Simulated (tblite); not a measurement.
## C$_{3}$H$_{9}$NOSi: geometry relaxation

C$_{3}$H$_{9}$NOSi, SMILES C=N[SiH2]OCC, computed with GFN2-xTB geometry optimisation, gas phase (tblite 0.8.0).

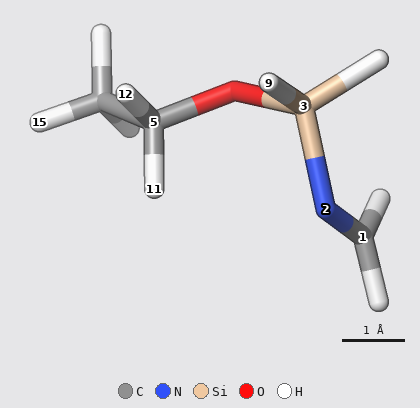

*The starting structure (stick view, seen at a tilt; atoms are numbered from 1 in the order of the input).*

Bond lengths as drawn: C–C 1.53 Å, C–H 1.09 to 1.11 Å, C–N 1.29 Å, C–O 1.43 Å, H–Si 1.47 to 1.48 Å, N–Si 1.72 Å and O–Si 1.67 Å.

**Input file**
```
{"job": {"kind": "relax", "xc": "GFN2-xTB", "basis": "xTB"}, "charge": 0, "multiplicity": 1}
C      2.509000    -0.647600     0.826100
N      1.550300    -0.271100     1.609100
Si     0.673900     1.126200     1.127100
O     -0.142500     0.713800    -0.273000
C     -1.235200    -0.201200    -0.150400
C     -1.810600    -0.419200    -1.550300
H      3.102400    -1.528200     1.085100
H      2.780400    -0.138700    -0.116600
H     -0.293000     1.505400     2.182200
H      1.621100     2.216700     0.838300
H     -0.903400    -1.164100     0.247100
H     -2.019200     0.211600     0.493400
H     -2.145100     0.531300    -1.970900
H     -1.037300    -0.825200    -2.221600
H     -2.655100    -1.101800    -1.514400
```

The first line tells a small driver script what to run in tblite; the rest is the geometry in Å.

Launch command:
```bash
OMP_NUM_THREADS=1 python <driver script> task.json out
```

**Output**
```
step      E/eV     max force
  0    -537.24403    3.181
  1    -537.32662    2.865
  2    -537.38401    0.455
  3    -537.39671    0.417
  4    -537.41992    0.394
  5    -537.43105    0.389
  6    -537.46902    0.481
  7    -537.50194    0.484
  8    -537.52447    0.354
  9    -537.53977    0.303
 10    -537.54977    0.314
 11    -537.55877    0.317
 12    -537.56948    0.239
 13    -537.57995    0.267
 14    -537.59165    0.290
 15    -537.60298    0.268
 16    -537.61179    0.258
 17    -537.61877    0.204
 18    -537.62486    0.167
 19    -537.62961    0.176
 20    -537.63399    0.161
 21    -537.63840    0.127
 22    -537.64247    0.123
 23    -537.64598    0.139
 24    -537.64885    0.131
 25    -537.65139    0.118
 26    -537.65406    0.123
 27    -537.65675    0.134
 28    -537.65898    0.149
 29    -537.66050    0.122
 30    -537.66192    0.107
 31    -537.66372    0.114
 32    -537.66678    0.154
 33    -537.66987    0.185
 34    -537.67372    0.178
 35    -537.67778    0.149
 36    -537.68262    0.168
 37    -537.68804    0.183
 38    -537.69256    0.157
 39    -537.69269    0.273
 40    -537.69695    0.121
 41    -537.69837    0.101
 42    -537.70085    0.109
 43    -537.70261    0.121
 44    -537.70447    0.091
 45    -537.70557    0.077
 46    -537.70621    0.069
 47    -537.70675    0.062
 48    -537.70736    0.067
 49    -537.70803    0.056
 50    -537.70856    0.050
 51    -537.70900    0.042
 52    -537.70935    0.046
 53    -537.70965    0.050
 54    -537.70999    0.054
 55    -537.71050    0.059
 56    -537.71114    0.066
 57    -537.71175    0.064
 58    -537.71227    0.054
 59    -537.71282    0.063
 60    -537.71341    0.061
 61    -537.71394    0.056
 62    -537.71424    0.062
 63    -537.71452    0.066
 64    -537.71477    0.053
 65    -537.71542    0.037
 66    -537.71568    0.047
 67    -537.71606    0.046
 68    -537.71634    0.038
 69    -537.71675    0.038
 70    -537.71712    0.036
 71    -537.71738    0.030
 72    -537.71752    0.025
 73    -537.71761    0.026
 74    -537.71771    0.025
 75    -537.71781    0.022
 76    -537.71790    0.023
 77    -537.71798    0.024
 78    -537.71810    0.027
 79    -537.71823    0.025
 80    -537.71836    0.022
 81    -537.71844    0.020
 82    -537.71849    0.017
 83    -537.71853    0.019
 84    -537.71858    0.019
 85    -537.71863    0.018
 86    -537.71868    0.020
 87    -537.71873    0.025
 88    -537.71879    0.032
 89    -537.71892    0.040
 90    -537.71913    0.046
 91    -537.71944    0.051
 92    -537.71982    0.055
 93    -537.72022    0.059
 94    -537.72064    0.060
 95    -537.72106    0.050
 96    -537.72135    0.029
 97    -537.72148    0.024
 98    -537.72152    0.035
 99    -537.72155    0.012
100    -537.72156    0.010
101    -537.72159    0.008
```

**Trajectory as extended XYZ (Å, eV, eV/Å), 7 of the 102 frames kept, from step=0 to step=101**
```
15
Properties=species:S:1:pos:R:3:forces:R:3 step=0 energy=-537.24403
C     2.5090   -0.6476    0.8261   -1.4040   0.3490   1.3190
N     1.5503   -0.2711    1.6091    2.5270  -1.2860  -1.4410
Si    0.6739    1.1262    1.1271   -1.0510   0.9910  -0.5760
O    -0.1425    0.7138   -0.2730   -0.1650  -0.0520   1.2760
C    -1.2352   -0.2012   -0.1504    0.1220   0.2900  -0.9520
C    -1.8106   -0.4192   -1.5503    0.2580   0.0630  -0.2810
H     3.1024   -1.5282    1.0851   -0.2550   0.1800  -0.0180
H     2.7804   -0.1387   -0.1166   -0.0520  -0.2040   0.4400
H    -0.2930    1.5054    2.1822    0.3140  -0.2380  -0.2090
H     1.6211    2.2167    0.8383   -0.3930  -0.1870  -0.2500
H    -0.9034   -1.1641    0.2471    0.1290   0.0990   0.1580
H    -2.0192    0.2116    0.4934    0.1830   0.0250   0.0940
H    -2.1451    0.5313   -1.9709    0.0510  -0.1070   0.0990
H    -1.0373   -0.8252   -2.2216   -0.3120   0.1100   0.3150
H    -2.6551   -1.1018   -1.5144    0.0470  -0.0340   0.0240
15
Properties=species:S:1:pos:R:3:forces:R:3 step=17 energy=-537.61877
C     2.5747   -0.7123    0.8714    0.1410  -0.0170  -0.0760
N     1.6379   -0.1779    1.4945   -0.0430  -0.0570  -0.0290
Si    0.6555    1.2057    1.1060   -0.0250  -0.1300   0.0280
O    -0.3376    0.8309   -0.1219   -0.0410   0.0850   0.0200
C    -1.2937   -0.1882   -0.1658   -0.0060   0.0510   0.0570
C    -1.7983   -0.3834   -1.5882    0.0560  -0.0110   0.1050
H     2.9978   -1.6510    1.2271   -0.0390   0.0040   0.0120
H     3.0343   -0.3005   -0.0331    0.0880  -0.0210   0.0150
H    -0.0107    1.3342    2.3988   -0.0360   0.1740  -0.0200
H     1.2718    2.3625    0.4843    0.0380   0.0720   0.0250
H    -0.8520   -1.1164    0.2187   -0.0960  -0.0140  -0.0370
H    -2.1294    0.0945    0.4843   -0.0310  -0.0400   0.0740
H    -2.1329    0.5681   -2.0028    0.0380  -0.1270   0.0650
H    -0.9898   -0.7746   -2.2031   -0.1460   0.0030  -0.0680
H    -2.6321   -1.0836   -1.5591    0.1030   0.0290  -0.1740
15
Properties=species:S:1:pos:R:3:forces:R:3 step=34 energy=-537.67372
C     2.6423   -0.7394    0.8738   -0.0430   0.0220  -0.0460
N     1.6066   -0.2149    1.3230   -0.0540  -0.0280   0.0110
Si    0.6622    1.2131    1.0595   -0.0430  -0.0800  -0.0080
O    -0.5049    0.8825   -0.0123    0.0060  -0.0300  -0.0390
C    -1.3714   -0.2070   -0.1330   -0.0410  -0.0490   0.0580
C    -1.7951   -0.3720   -1.5846   -0.0090   0.0220   0.0360
H     2.9261   -1.7323    1.2350    0.0310   0.1230  -0.0990
H     3.3054   -0.2851    0.1229   -0.0230  -0.0650   0.1640
H     0.1445    1.4637    2.4025    0.0490  -0.0200   0.0530
H     1.2291    2.3770    0.4003    0.0570   0.0410  -0.0670
H    -0.8940   -1.1245    0.2231    0.1010  -0.0320   0.0320
H    -2.2565   -0.0364    0.4909   -0.0220   0.1080   0.0640
H    -2.1573    0.5816   -1.9597    0.0090  -0.0150  -0.0560
H    -0.9454   -0.6928   -2.1843   -0.1000   0.0220  -0.0260
H    -2.5961   -1.1055   -1.6458    0.0820  -0.0170  -0.0780
15
Properties=species:S:1:pos:R:3:forces:R:3 step=50 energy=-537.70856
C     2.6445   -0.7335    0.8984   -0.0190   0.0140   0.0340
N     1.5097   -0.3133    1.1906    0.0050   0.0110  -0.0260
Si    0.6656    1.1860    1.0011   -0.0090   0.0060   0.0200
O    -0.5958    0.9090    0.0308    0.0010   0.0460  -0.0100
C    -1.4261   -0.2091   -0.1083    0.0190   0.0090   0.0250
C    -1.8074   -0.3647   -1.5736   -0.0010  -0.0020   0.0220
H     2.8990   -1.7703    1.1110    0.0260  -0.0080  -0.0020
H     3.4350   -0.1315    0.4393    0.0180  -0.0130   0.0010
H     0.3104    1.5019    2.3868    0.0010  -0.0380  -0.0310
H     1.2791    2.2835    0.2653    0.0180   0.0140   0.0120
H    -0.9086   -1.1034    0.2513   -0.0110  -0.0490   0.0040
H    -2.3210   -0.0584    0.5085   -0.0170   0.0160  -0.0120
H    -2.2363    0.5677   -1.9318   -0.0120  -0.0200  -0.0360
H    -0.9209   -0.5907   -2.1617   -0.0240   0.0190  -0.0120
H    -2.5317   -1.1651   -1.6964    0.0050  -0.0050   0.0120
15
Properties=species:S:1:pos:R:3:forces:R:3 step=67 energy=-537.71606
C     2.6827   -0.7311    0.9180    0.0170  -0.0230  -0.0360
N     1.5151   -0.3424    1.1016   -0.0340   0.0120   0.0170
Si    0.6754    1.1647    0.9699    0.0080   0.0100   0.0060
O    -0.5973    0.9431   -0.0024    0.0230  -0.0230  -0.0150
C    -1.4471   -0.1660   -0.1161   -0.0080  -0.0060   0.0120
C    -1.8370   -0.3733   -1.5722    0.0170   0.0050  -0.0030
H     2.9335   -1.7746    1.1007    0.0090  -0.0120   0.0070
H     3.5065   -0.0999    0.5713    0.0190   0.0160   0.0130
H     0.3241    1.4081    2.3708   -0.0120  -0.0020  -0.0070
H     1.3103    2.2875    0.2941   -0.0190   0.0120  -0.0070
H    -0.9462   -1.0596    0.2686   -0.0170  -0.0190   0.0140
H    -2.3422    0.0187    0.4899   -0.0100   0.0100   0.0330
H    -2.3379    0.5132   -1.9526   -0.0010  -0.0080  -0.0110
H    -0.9444   -0.5504   -2.1657    0.0120   0.0040  -0.0360
H    -2.4999   -1.2299   -1.6647   -0.0050   0.0230   0.0140
15
Properties=species:S:1:pos:R:3:forces:R:3 step=84 energy=-537.71858
C     2.7083   -0.7287    0.9228    0.0180  -0.0050  -0.0010
N     1.5393   -0.3419    1.1013   -0.0160   0.0000   0.0000
Si    0.6825    1.1550    0.9712    0.0020   0.0000  -0.0040
O    -0.5562    0.9204   -0.0404    0.0000   0.0020  -0.0040
C    -1.4496   -0.1556   -0.1237    0.0010   0.0010   0.0070
C    -1.8518   -0.3784   -1.5745   -0.0020   0.0040   0.0030
H     2.9557   -1.7767    1.0868    0.0060   0.0020   0.0040
H     3.5393   -0.0898    0.6071    0.0050   0.0060   0.0000
H     0.2916    1.3752    2.3648   -0.0060  -0.0040   0.0030
H     1.2938    2.3041    0.3184    0.0030  -0.0040  -0.0020
H    -0.9860   -1.0613    0.2803    0.0070  -0.0040   0.0010
H    -2.3321    0.0792    0.4847   -0.0110  -0.0030   0.0010
H    -2.3609    0.5002   -1.9613    0.0040   0.0150  -0.0080
H    -0.9645   -0.5569   -2.1767   -0.0040  -0.0120  -0.0010
H    -2.5137   -1.2368   -1.6498   -0.0080   0.0000  -0.0010
15
Properties=species:S:1:pos:R:3:forces:R:3 step=101 energy=-537.72159
C     2.7723   -0.6966    0.9502    0.0020   0.0020  -0.0020
N     1.5813   -0.3614    1.0874    0.0040   0.0000  -0.0040
Si    0.6886    1.1156    0.9639   -0.0020   0.0000  -0.0020
O    -0.5217    0.8811   -0.0814   -0.0010  -0.0030  -0.0010
C    -1.4636   -0.1543   -0.1413    0.0000  -0.0010   0.0040
C    -1.8960   -0.3768   -1.5836    0.0010   0.0030   0.0040
H     3.0554   -1.7380    1.0958    0.0030   0.0030   0.0040
H     3.5890   -0.0154    0.6888   -0.0050  -0.0040   0.0020
H     0.2603    1.3033    2.3518   -0.0030  -0.0010  -0.0050
H     1.2936    2.2866    0.3450   -0.0030  -0.0060  -0.0040
H    -1.0373   -1.0752    0.2699   -0.0020  -0.0030   0.0000
H    -2.3281    0.1278    0.4739    0.0010   0.0010  -0.0010
H    -2.2997    0.5436   -1.9972    0.0000   0.0070   0.0020
H    -1.0421   -0.6804   -2.1839    0.0040   0.0040   0.0000
H    -2.6563   -1.1519   -1.6282    0.0010  -0.0020   0.0010
```

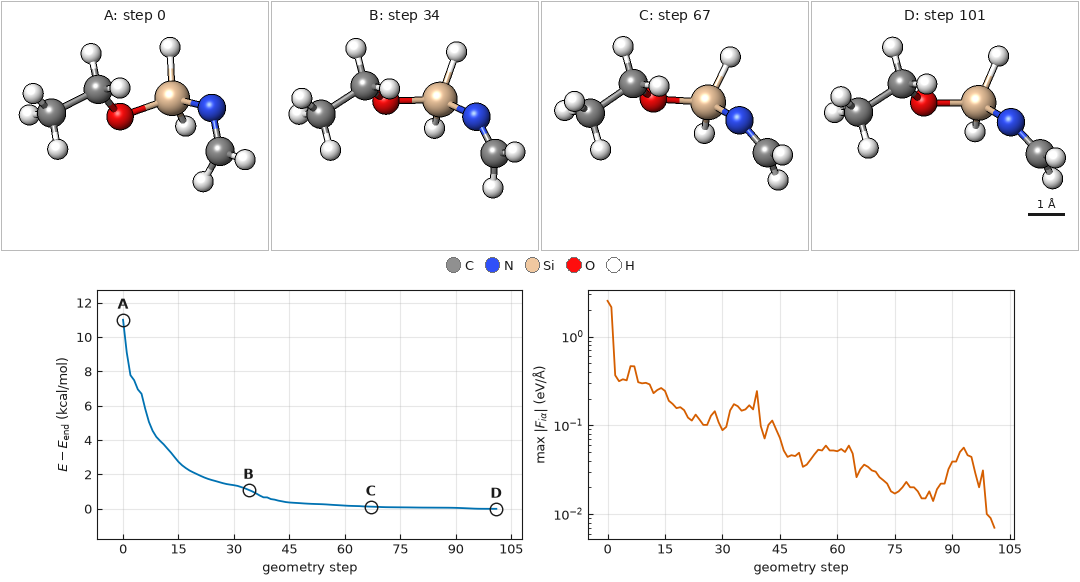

*Frames of the relaxation (ball-and-stick view, seen at a tilt) above the curves, on which the letters mark them (steps are counted from 0).*

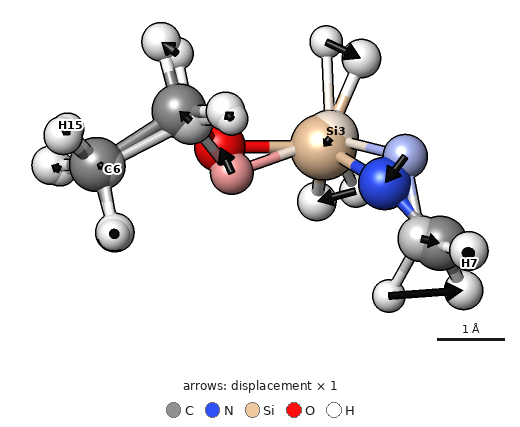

*Start (faint) and end (solid) with the displacements as black arrows, at true length (ball-and-stick view, seen at a tilt). The two geometries are laid on each other by the best rigid fit.*

The largest move after the best rigid fit is that of H8, 1.16 Å. Largest moves by element: H 1.16 Å, N 0.52 Å, O 0.45 Å, C 0.30 Å, Si 0.17 Å. Distances before and after: Si3–O4 1.672 → 1.616 Å, C1–N2 1.294 → 1.245 Å, O4–C5 1.430 → 1.401 Å, Si3–H10 1.473 → 1.456 Å. Among the angles that change: C1–N2–Si3 116.4° → 135.7°, Si3–O4–C5 117.3° → 129.7°, N2–Si3–H10 109.2° → 120.2°. The energy falls by 11.0 kcal/mol in 101 geometry steps. The largest force component goes from 2.5 to 0.007 eV/Å. (Atoms are counted from 1 in the order of the input.)

**Results in brief**

```tsv
quantity	value
outcome	converged
total energy	−537.7216 eV
hardware	1 CPU thread, shared host
peak memory	0.18 GiB
```

Timing: the GFN2-xTB geometry optimisation behind this (15 atoms in its input) took 0.48 s (wall time) on one thread of Arm Neoverse V2. The machine was shared with other jobs.
